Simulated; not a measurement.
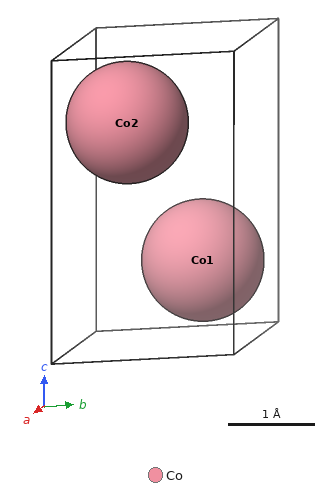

Fig. 1: The input geometry (spheres-only view of the cell of the calculation, seen slightly off an axis; atoms are numbered from 1 in the order of the input). An atom can appear more than once, as a periodic image.

## Co: geometry relaxation (part 1 of 2)

The run: geometry relaxation of Co (2 atoms in the cell). Method and program: DFT, LDA, PAW with the program's default frozen-core files, scalar-relativistic, spin-polarised.

The structure was built on a prototype by a generator; it need not be a known phase. Its volume is 0.79 times that of the source entry. It belongs to a series of runs on one base structure; here: hcp relaxed under pressure, PAW files. Figures and captions count atoms from 1; the log counts them from 0 in places.

Log
```
Engine: dft, aarch64-unknown-linux-gnu
Pseudopotentials: kind: paw
Pseudopotential: Co, paw, valence charge 17, recommended cutoff 420 eV (normal), Co.paw
Functional definition: SPW92
  exchange = slater_x
  correlation = pw_c
Crystal: 2 atoms, lattice volume = 15.705 Å³
Basis set: ecut = 420 eV, 313 PW (Γ)
Bands: 23, of which v1, the nominal top of the filled ones, is band 17 counted from 1 (16 counted from 0)
Symmetry: 24 space group operations
Space group: P63/mmc (ITA 194), of the structure as read, at distance tolerance 2.5e-5 Å
Magnetic group: BNS 194.263 (UNI 1493), of the structure as read, at distance tolerance 2.5e-5 Å
k-points: 264 of 4400
Non-local potential: Co, projectors of the file, l = 0: 3, l = 1: 2, l = 2: 3, l = 3: 1
PAW form: soft (Blöchl's): semilocal exchange-correlation on the pseudo side does not see the compensation charge
PAW frozen core: Co, regenerated for the run's functional, and the local potential with it (the file was generated under x = pbe(κ = 0.804, μ = 0.2195149727645171), c = pbe(β = 0.06672455060314922))
PAW one-centre angular grid: Co, 590 points (default); XC on 64 Gauss nodes
Initial density: superposition of atomic densities (chi_scale 0.1, normalization cell)
Starting moments: Σ|m| = 3.4 μB on 2 of 2 sites
Initial wavefunctions: pseudopotential atomic-orbital guess
Functional: x = slater, c = lda
SCF iter   1: F=—  HF=-10121.600735 eV  |F-HF|=—  |Δ(HF+E_count)|=         —  Δρ=1.26e-1 (↑1.26e-1 ↓1.14e-1)  dr2=4.72e0  dr2_m=8.02e-2  M=2.695 μB ∫|m|=2.755 μB  β_m=0.30  ethr=3.10e-3  ⟨swp⟩=4.6  Hψ=44746  notcnv=0
Mixer restart at iter 1: flushing history
preconditioner: auto → none  [metal: Δε(μ)=0.000 eV  Ē_g=12.147 eV  σ=0.100 eV  W_gap=0.00  n_scr=2 (ndim 8)  ℏωp=39.8 eV  f_vac=0.000  D(μ)=2.47/eV (n_scr^D=36)  sad-step TF]
SCF iter   2: F=—  HF=-10120.721246 eV  |F-HF|=—  |Δ(HF+E_count)|=   8.79e-1  Δρ=3.49e-2 (↑3.34e-2 ↓3.49e-2)  dr2=3.82e-1  dr2_m=3.56e-2  M=2.701 μB ∫|m|=2.778 μB  β_m=0.35  ethr=3.10e-3  ⟨swp⟩=3.1  Hψ=27158  notcnv=0  defer=102
SCF iter   3: F=—  HF=-10122.450583 eV  |F-HF|=—  |Δ(HF+E_count)|=    1.73e0  Δρ=2.27e-2 (↑1.60e-2 ↓2.27e-2)  dr2=3.57e-2  dr2_m=2.32e-2  M=2.614 μB ∫|m|=2.709 μB  β_m=0.53  ethr=1.12e-3  ⟨swp⟩=2.2  Hψ=17351  notcnv=0  defer=102
SCF iter   4: F=—  HF=-10123.818368 eV  |F-HF|=—  |Δ(HF+E_count)|=         —  Δρ=1.49e-1 (↑1.49e-1 ↓1.39e-1)  dr2=1.60e-2  dr2_m=2.98e0  M=1.168 μB ∫|m|=1.238 μB  β_m=1.00  ethr=1.05e-4  ⟨swp⟩=2.1  Hψ=25182  notcnv=0  defer=102
Mixer restart at iter 4: flushing history
SCF iter   5: F=—  HF=-10124.567214 eV  |F-HF|=—  |Δ(HF+E_count)|=   7.49e-1  Δρ=6.29e-2 (↑6.29e-2 ↓3.99e-2)  dr2=8.65e-1  dr2_m=2.25e-2  M=1.318 μB ∫|m|=1.379 μB  β_m=0.53  ethr=1.47e-4  ⟨swp⟩=2.1  Hψ=24424  notcnv=0  defer=102
SCF iter   6: F=—  HF=-10124.703468 eV  |F-HF|=—  |Δ(HF+E_count)|=   1.36e-1  Δρ=8.76e-2 (↑8.76e-2 ↓1.41e-2)  dr2=5.63e-1  dr2_m=2.80e-1  M=0.824 μB ∫|m|=0.877 μB  β_m=0.41  ethr=1.47e-4  ⟨swp⟩=3.3  Hψ=31929  notcnv=0  defer=127
SCF iter   7: F=—  HF=-10124.457663 eV  |F-HF|=—  |Δ(HF+E_count)|=   2.46e-1  Δρ=3.01e-2 (↑3.01e-2 ↓1.34e-2)  dr2=1.90e-2  dr2_m=6.62e-2  M=0.961 μB ∫|m|=1.014 μB  β_m=0.22  ethr=1.47e-4  ⟨swp⟩=2.2  Hψ=26306  notcnv=0  defer=132
SCF iter   8: F=—  HF=-10124.449607 eV  |F-HF|=—  |Δ(HF+E_count)|=   8.06e-3  Δρ=1.73e-2 (↑1.73e-2 ↓1.17e-2)  dr2=1.95e-3  dr2_m=2.97e-2  M=0.935 μB ∫|m|=0.985 μB  β_m=0.43  ethr=5.58e-5  ⟨swp⟩=1.8  Hψ=16926  notcnv=0  defer=125
SCF iter   9: F=—  HF=-10124.452679 eV  |F-HF|=—  |Δ(HF+E_count)|=   3.07e-3  Δρ=6.00e-3 (↑5.27e-3 ↓6.00e-3)  dr2=1.13e-4  dr2_m=4.55e-3  M=0.804 μB ∫|m|=0.844 μB  β_m=0.68  ethr=5.75e-6  ⟨swp⟩=2.2  Hψ=22372  notcnv=0  defer=125
SCF iter  10: F=—  HF=-10124.452983 eV  |F-HF|=—  |Δ(HF+E_count)|=   3.04e-4  Δρ=2.80e-3 (↑2.80e-3 ↓2.27e-3)  dr2=2.77e-5  dr2_m=9.23e-4  M=0.664 μB ∫|m|=0.696 μB  β_m=0.84  ethr=3.31e-7  ⟨swp⟩=2.4  Hψ=22686  notcnv=0  defer=125
SCF iter  11: F=—  HF=-10124.452994 eV  |F-HF|=—  |Δ(HF+E_count)|=   1.16e-5  Δρ=4.83e-4 (↑4.83e-4 ↓1.15e-4)  dr2=1.76e-5  dr2_m=1.02e-5  M=0.551 μB ∫|m|=0.577 μB  β_m=0.81  ethr=8.16e-8  ⟨swp⟩=2.9  Hψ=24515  notcnv=0  defer=124
SCF iter  12: F=—  HF=-10124.453008 eV  |F-HF|=—  |Δ(HF+E_count)|=   1.40e-5  Δρ=4.30e-4 (↑4.30e-4 ↓3.36e-4)  dr2=8.68e-7  dr2_m=2.11e-5  M=0.541 μB ∫|m|=0.566 μB  β_m=0.80  ethr=5.16e-8  ⟨swp⟩=1.7  Hψ=16323  notcnv=0  defer=122
SCF iter  13: F=—  HF=-10124.453010 eV  |F-HF|=—  |Δ(HF+E_count)|=   1.20e-6  Δρ=1.61e-4 (↑1.61e-4 ↓1.49e-4)  dr2=1.75e-8  dr2_m=3.44e-6  M=0.521 μB ∫|m|=0.546 μB  β_m=0.90  ethr=2.55e-9  ⟨swp⟩=2.7  Hψ=24017  notcnv=0  defer=122
SCF iter  14: F=—  HF=-10124.453010 eV  |F-HF|=—  |Δ(HF+E_count)|=   1.90e-7  Δρ=1.39e-5 (↑3.21e-6 ↓1.39e-5)  dr2=1.57e-8  dr2_m=8.25e-9  M=0.508 μB ∫|m|=0.532 μB  β_m=0.95  ethr=5.15e-11  ⟨swp⟩=3.5  Hψ=31638  notcnv=0  defer=122
SCF iter  15: F=—  HF=-10124.453010 eV  |F-HF|=—  |Δ(HF+E_count)|=   5.86e-9  Δρ=3.41e-6 (↑3.41e-6 ↓2.26e-6)  dr2=2.40e-10  dr2_m=1.03e-9  M=0.508 μB ∫|m|=0.532 μB  β_m=0.92  ethr=4.62e-11  ⟨swp⟩=3.0  Hψ=38664  notcnv=0  recentre
SCF iter  16: F=—  HF=-10124.453010 eV  |F-HF|=—  |Δ(HF+E_count)|=   8.03e-9  Δρ=6.45e-6 (↑5.69e-6 ↓6.45e-6)  dr2=6.01e-11  dr2_m=5.30e-9  M=0.506 μB ∫|m|=0.530 μB  β_m=0.94  ethr=1.00e-12  ⟨swp⟩=4.2  Hψ=38960  notcnv=0
SCF iter  17: F=-10124.453010 eV  HF=-10124.453010 eV  |F-HF|=1.09e-11  |Δ(HF+E_count)|=  3.67e-10  Δρ=2.22e-7 (↑1.38e-7 ↓2.22e-7)  dr2=8.72e-12  dr2_m=3.99e-13  M=0.506 μB ∫|m|=0.529 μB  ethr=1.00e-12  ⟨swp⟩=1.2  Hψ=40777  notcnv=0
SCF 1 converged in 17 iterations: F = -10124.453010 eV  dr2 = 8.72e-12
  greatest PAW one-centre occupation: 1.001 electrons in one spin orbital (limit 2), on the Co atom at site 1 (counted from 0), in its partial waves of l = 1
relax step   1: F+E_penalty+E_count = -10124.45300983 eV  Δ(F+E_penalty+E_count) = +0.000e0 eV  max|allowed force component| = 3.932e-17 eV/Å  Δτ_max = 0.0000 Å  P = +103.136 GPa  Ω = 15.705 Å³  (17 SCF iters, dr2 threshold 1.00e-7 eV, accepted)
Crystal: 2 atoms, lattice volume = 15.748 Å³
Initial density: handed on by an earlier stage of this run
Starting moments: Σ|m| = 3.4 μB on 2 of 2 sites; this step starts from the density that it was given
Initial wavefunctions: those handed on with the density
iter 1 solved again at ethr=4.82e-7 eV; its pass at ethr=3.10e-3 eV (dr2=1.64e-4 eV) is discarded
SCF iter   1: F=—  HF=-10124.480664 eV  |F-HF|=—  |Δ(HF+E_count)|=         —  Δρ=1.34e-3 (↑1.34e-3 ↓4.13e-4)  dr2=2.00e-4  dr2_m=6.49e-5  M=0.508 μB ∫|m|=0.533 μB  β_m=0.65  ethr=4.82e-7  ⟨swp⟩=2.1  Hψ=56841  notcnv=0
preconditioner: auto → none  [metal: Δε(μ)=0.005 eV  Ē_g=12.384 eV  σ=0.100 eV  W_gap=0.01  n_scr=2 (ndim 8)  ℏωp=39.7 eV  f_vac=0.000  D(μ)=3.68/eV (n_scr^D=72)]
SCF iter   2: F=—  HF=-10124.480786 eV  |F-HF|=—  |Δ(HF+E_count)|=   1.22e-4  Δρ=1.44e-3 (↑8.47e-4 ↓1.44e-3)  dr2=3.66e-4  dr2_m=1.89e-5  M=0.510 μB ∫|m|=0.534 μB  β_m=0.32  ethr=4.82e-7  ⟨swp⟩=2.0  Hψ=21405  notcnv=0
SCF iter   3: F=—  HF=-10124.480690 eV  |F-HF|=—  |Δ(HF+E_count)|=   9.57e-5  Δρ=1.20e-3 (↑1.04e-3 ↓1.20e-3)  dr2=2.05e-6  dr2_m=1.80e-4  M=0.517 μB ∫|m|=0.541 μB  β_m=0.35  ethr=4.82e-7  ⟨swp⟩=2.9  Hψ=23754  notcnv=0
SCF iter   4: F=—  HF=-10124.480748 eV  |F-HF|=—  |Δ(HF+E_count)|=         —  Δρ=1.31e-3 (↑1.22e-3 ↓1.31e-3)  dr2=5.98e-7  dr2_m=2.30e-4  M=0.522 μB ∫|m|=0.547 μB  β_m=0.35  ethr=6.03e-9  ⟨swp⟩=2.0  Hψ=21435  notcnv=0
Mixer restart at iter 4: flushing history
SCF iter   5: F=—  HF=-10124.480778 eV  |F-HF|=—  |Δ(HF+E_count)|=         —  Δρ=1.35e-3 (↑1.20e-3 ↓1.35e-3)  dr2=1.94e-6  dr2_m=2.35e-4  M=0.527 μB ∫|m|=0.551 μB  β_m=0.35  ethr=1.76e-9  ⟨swp⟩=2.0  Hψ=17001  notcnv=0
Mixer restart at iter 5: flushing history
SCF iter   6: F=—  HF=-10124.480799 eV  |F-HF|=—  |Δ(HF+E_count)|=         —  Δρ=1.34e-3 (↑1.24e-3 ↓1.34e-3)  dr2=1.03e-6  dr2_m=2.40e-4  M=0.531 μB ∫|m|=0.556 μB  β_m=0.35  ethr=1.76e-9  ⟨swp⟩=2.5  Hψ=19831  notcnv=0
Mixer restart at iter 6: flushing history
SCF iter   7: F=—  HF=-10124.480813 eV  |F-HF|=—  |Δ(HF+E_count)|=   1.37e-5  Δρ=1.32e-3 (↑1.23e-3 ↓1.32e-3)  dr2=8.89e-7  dr2_m=2.33e-4  M=0.536 μB ∫|m|=0.561 μB  β_m=0.03  ethr=1.76e-9  ⟨swp⟩=2.3  Hψ=20611  notcnv=0
SCF iter   8: F=—  HF=-10124.480832 eV  |F-HF|=—  |Δ(HF+E_count)|=   1.94e-5  Δρ=1.24e-3 (↑1.24e-3 ↓1.21e-3)  dr2=8.35e-8  dr2_m=2.16e-4  M=0.548 μB ∫|m|=0.573 μB  β_m=0.03  ethr=1.76e-9  ⟨swp⟩=2.4  Hψ=22603  notcnv=0
SCF iter   9: F=—  HF=-10124.480832 eV  |F-HF|=—  |Δ(HF+E_count)|=   8.61e-7  Δρ=1.19e-3 (↑1.19e-3 ↓1.04e-3)  dr2=2.65e-6  dr2_m=1.80e-4  M=0.555 μB ∫|m|=0.581 μB  β_m=0.07  ethr=2.46e-10  ⟨swp⟩=3.1  Hψ=25920  notcnv=0
SCF iter  10: F=—  HF=-10124.480569 eV  |F-HF|=—  |Δ(HF+E_count)|=   2.63e-4  Δρ=8.91e-4 (↑8.91e-4 ↓5.00e-4)  dr2=7.79e-5  dr2_m=4.78e-5  M=0.565 μB ∫|m|=0.592 μB  β_m=0.38  ethr=2.46e-10  ⟨swp⟩=3.5  Hψ=32386  notcnv=0
SCF iter  11: F=—  HF=-10124.480723 eV  |F-HF|=—  |Δ(HF+E_count)|=   1.55e-4  Δρ=5.81e-4 (↑3.38e-4 ↓5.81e-4)  dr2=1.50e-5  dr2_m=2.03e-5  M=0.573 μB ∫|m|=0.600 μB  β_m=0.33  ethr=2.46e-10  ⟨swp⟩=3.1  Hψ=31181  notcnv=0
SCF iter  12: F=—  HF=-10124.480847 eV  |F-HF|=—  |Δ(HF+E_count)|=   1.23e-4  Δρ=3.48e-4 (↑3.47e-4 ↓3.48e-4)  dr2=1.12e-6  dr2_m=1.66e-5  M=0.617 μB ∫|m|=0.646 μB  β_m=0.48  ethr=2.46e-10  ⟨swp⟩=3.5  Hψ=33204  notcnv=0
SCF iter  13: F=—  HF=-10124.480842 eV  |F-HF|=—  |Δ(HF+E_count)|=   4.64e-6  Δρ=1.27e-4 (↑4.10e-5 ↓1.27e-4)  dr2=2.30e-6  dr2_m=4.01e-7  M=0.658 μB ∫|m|=0.689 μB  β_m=0.74  ethr=2.46e-10  ⟨swp⟩=3.8  Hψ=33736  notcnv=0
SCF iter  14: F=—  HF=-10124.480848 eV  |F-HF|=—  |Δ(HF+E_count)|=   6.18e-6  Δρ=7.56e-5 (↑6.06e-5 ↓7.56e-5)  dr2=1.61e-6  dr2_m=9.66e-9  M=0.652 μB ∫|m|=0.683 μB  β_m=0.87  ethr=2.46e-10  ⟨swp⟩=2.6  Hψ=23768  notcnv=0
SCF iter  15: F=—  HF=-10124.480851 eV  |F-HF|=—  |Δ(HF+E_count)|=   2.33e-6  Δρ=3.83e-5 (↑3.83e-5 ↓6.91e-6)  dr2=1.35e-7  dr2_m=5.20e-8  M=0.647 μB ∫|m|=0.677 μB  β_m=0.90  ethr=2.46e-10  ⟨swp⟩=2.6  Hψ=21999  notcnv=0
SCF iter  16: F=-10124.480851 eV  HF=-10124.480851 eV  |F-HF|=5.54e-9  |Δ(HF+E_count)|=   1.49e-7  Δρ=8.89e-6 (↑8.89e-6 ↓1.66e-6)  dr2=7.13e-9  dr2_m=2.89e-9  M=0.647 μB ∫|m|=0.678 μB  ethr=2.46e-10  ⟨swp⟩=2.0  Hψ=41495  notcnv=0
SCF 2 converged in 16 iterations: F = -10124.480851 eV  dr2 = 7.13e-9
  greatest PAW one-centre occupation: 1.002 electrons in one spin orbital (limit 2), on the Co atom at site 1 (counted from 0), in its partial waves of l = 1
relax step   2: F+E_penalty+E_count = -10124.48085067 eV  Δ(F+E_penalty+E_count) = -2.784e-2 eV  max|allowed force component| = 3.932e-17 eV/Å  Δτ_max = 0.0000 Å  P = +101.411 GPa  Ω = 15.748 Å³  energy of the carried Pulay correction = -1.076e-4 eV  (16 SCF iters, dr2 threshold 2.00e-7 eV, accepted)
Crystal: 2 atoms, lattice volume = 15.786 Å³
iter 1 solved again at ethr=3.96e-7 eV; its pass at ethr=3.10e-3 eV (dr2=1.35e-4 eV) is discarded
SCF iter   1: F=—  HF=-10124.504673 eV  |F-HF|=—  |Δ(HF+E_count)|=         —  Δρ=2.20e-3 (↑2.20e-3 ↓1.04e-3)  dr2=1.62e-4  dr2_m=3.64e-4  M=0.660 μB ∫|m|=0.691 μB  β_m=0.65  ethr=3.96e-7  ⟨swp⟩=2.0  Hψ=57186  notcnv=0
preconditioner: auto → none  [metal: Δε(μ)=0.001 eV  Ē_g=12.376 eV  σ=0.100 eV  W_gap=0.00  n_scr=2 (ndim 8)  ℏωp=39.7 eV  f_vac=0.000  D(μ)=3.70/eV (n_scr^D=72)]
SCF iter   2: F=—  HF=-10124.504745 eV  |F-HF|=—  |Δ(HF+E_count)|=   7.25e-5  Δρ=1.39e-3 (↑6.69e-4 ↓1.39e-3)  dr2=2.91e-4  dr2_m=2.64e-5  M=0.658 μB ∫|m|=0.690 μB  β_m=0.43  ethr=3.96e-7  ⟨swp⟩=2.0  Hψ=21411  notcnv=0
SCF iter   3: F=—  HF=-10124.504729 eV  |F-HF|=—  |Δ(HF+E_count)|=   1.63e-5  Δρ=1.73e-3 (↑1.73e-3 ↓1.42e-3)  dr2=9.74e-6  dr2_m=3.59e-4  M=0.670 μB ∫|m|=0.702 μB  β_m=0.71  ethr=3.96e-7  ⟨swp⟩=2.0  Hψ=21381  notcnv=0
SCF iter   4: F=—  HF=-10124.504829 eV  |F-HF|=—  |Δ(HF+E_count)|=   9.95e-5  Δρ=2.48e-3 (↑2.48e-3 ↓1.34e-3)  dr2=1.02e-4  dr2_m=5.21e-4  M=0.677 μB ∫|m|=0.709 μB  β_m=0.71  ethr=2.86e-8  ⟨swp⟩=2.0  Hψ=21862  notcnv=0
SCF iter   5: F=—  HF=-10124.504785 eV  |F-HF|=—  |Δ(HF+E_count)|=   4.38e-5  Δρ=1.74e-3 (↑1.74e-3 ↓1.56e-3)  dr2=2.19e-6  dr2_m=3.93e-4  M=0.675 μB ∫|m|=0.707 μB  β_m=0.86  ethr=2.86e-8  ⟨swp⟩=2.0  Hψ=21787  notcnv=0
SCF iter   6: F=—  HF=-10124.504791 eV  |F-HF|=—  |Δ(HF+E_count)|=   6.60e-6  Δρ=1.64e-3 (↑1.64e-3 ↓1.53e-3)  dr2=1.14e-6  dr2_m=3.65e-4  M=0.677 μB ∫|m|=0.709 μB  β_m=0.08  ethr=6.44e-9  ⟨swp⟩=1.5  Hψ=14584  notcnv=0
SCF iter   7: F=—  HF=-10124.504793 eV  |F-HF|=—  |Δ(HF+E_count)|=   1.61e-6  Δρ=1.69e-3 (↑1.69e-3 ↓1.43e-3)  dr2=6.87e-6  dr2_m=3.52e-4  M=0.680 μB ∫|m|=0.711 μB  β_m=0.04  ethr=3.37e-9  ⟨swp⟩=1.8  Hψ=16955  notcnv=0
SCF iter   8: F=—  HF=-10124.504698 eV  |F-HF|=—  |Δ(HF+E_count)|=   9.48e-5  Δρ=1.44e-3 (↑1.40e-3 ↓1.44e-3)  dr2=8.24e-7  dr2_m=2.92e-4  M=0.682 μB ∫|m|=0.714 μB  β_m=0.20  ethr=3.37e-9  ⟨swp⟩=3.1  Hψ=25580  notcnv=0
SCF iter   9: F=—  HF=-10124.504776 eV  |F-HF|=—  |Δ(HF+E_count)|=   7.79e-5  Δρ=1.13e-3 (↑1.13e-3 ↓1.13e-3)  dr2=1.56e-7  dr2_m=1.86e-4  M=0.694 μB ∫|m|=0.727 μB  β_m=0.18  ethr=2.42e-9  ⟨swp⟩=2.5  Hψ=23245  notcnv=0
SCF iter  10: F=—  HF=-10124.504777 eV  |F-HF|=—  |Δ(HF+E_count)|=   6.27e-7  Δρ=8.24e-4 (↑7.24e-4 ↓8.24e-4)  dr2=1.19e-6  dr2_m=8.63e-5  M=0.706 μB ∫|m|=0.739 μB  β_m=0.73  ethr=4.58e-10  ⟨swp⟩=3.0  Hψ=26027  notcnv=0
SCF iter  11: F=—  HF=-10124.504781 eV  |F-HF|=—  |Δ(HF+E_count)|=   4.32e-6  Δρ=1.31e-4 (↑1.31e-4 ↓4.12e-5)  dr2=8.23e-7  dr2_m=1.01e-6  M=0.741 μB ∫|m|=0.776 μB  β_m=0.81  ethr=4.58e-10  ⟨swp⟩=3.4  Hψ=30385  notcnv=0
SCF iter  12: F=—  HF=-10124.504784 eV  |F-HF|=—  |Δ(HF+E_count)|=   3.31e-6  Δρ=1.59e-4 (↑1.59e-4 ↓1.07e-4)  dr2=2.72e-7  dr2_m=2.56e-6  M=0.744 μB ∫|m|=0.779 μB  β_m=0.90  ethr=4.58e-10  ⟨swp⟩=2.3  Hψ=21438  notcnv=0
SCF iter  13: F=—  HF=-10124.504785 eV  |F-HF|=—  |Δ(HF+E_count)|=   7.51e-7  Δρ=6.41e-5 (↑5.92e-5 ↓6.41e-5)  dr2=2.27e-9  dr2_m=5.50e-7  M=0.752 μB ∫|m|=0.788 μB  β_m=0.92  ethr=4.58e-10  ⟨swp⟩=2.6  Hψ=23893  notcnv=0
SCF iter  14: F=-10124.504785 eV  HF=-10124.504785 eV  |F-HF|=2.37e-8  |Δ(HF+E_count)|=   7.11e-9  Δρ=1.17e-5 (↑1.17e-5 ↓7.01e-6)  dr2=2.96e-8  dr2_m=9.07e-10  M=0.750 μB ∫|m|=0.786 μB  ethr=6.67e-12  ⟨swp⟩=1.6  Hψ=41846  notcnv=0
SCF 3 converged in 14 iterations: F = -10124.504785 eV  dr2 = 2.96e-8
relax step   3: F+E_penalty+E_count = -10124.50478504 eV  Δ(F+E_penalty+E_count) = -2.393e-2 eV  max|allowed force component| = 6.476e-17 eV/Å  Δτ_max = 0.0000 Å  P = +99.927 GPa  Ω = 15.786 Å³  energy of the carried Pulay correction = -2.019e-4 eV  (14 SCF iters, dr2 threshold 2.00e-7 eV, accepted)
Crystal: 2 atoms, lattice volume = 15.785 Å³
iter 1 solved again at ethr=6.28e-10 eV; its pass at ethr=3.10e-3 eV (dr2=2.13e-7 eV) is discarded
```

Timing: the run behind this (2 atoms in its input) needed 56 s (wall time) on 2 threads of Arm Neoverse V2, with a peak memory of 0.43 GiB. The command was `dft run input.yaml --threads 2 --pin off --max-ram 7168MiB --backend cpu --events-out ev --progress --plain --runs-dir out`. The host was shared, so the time is rough. The program was a development build.
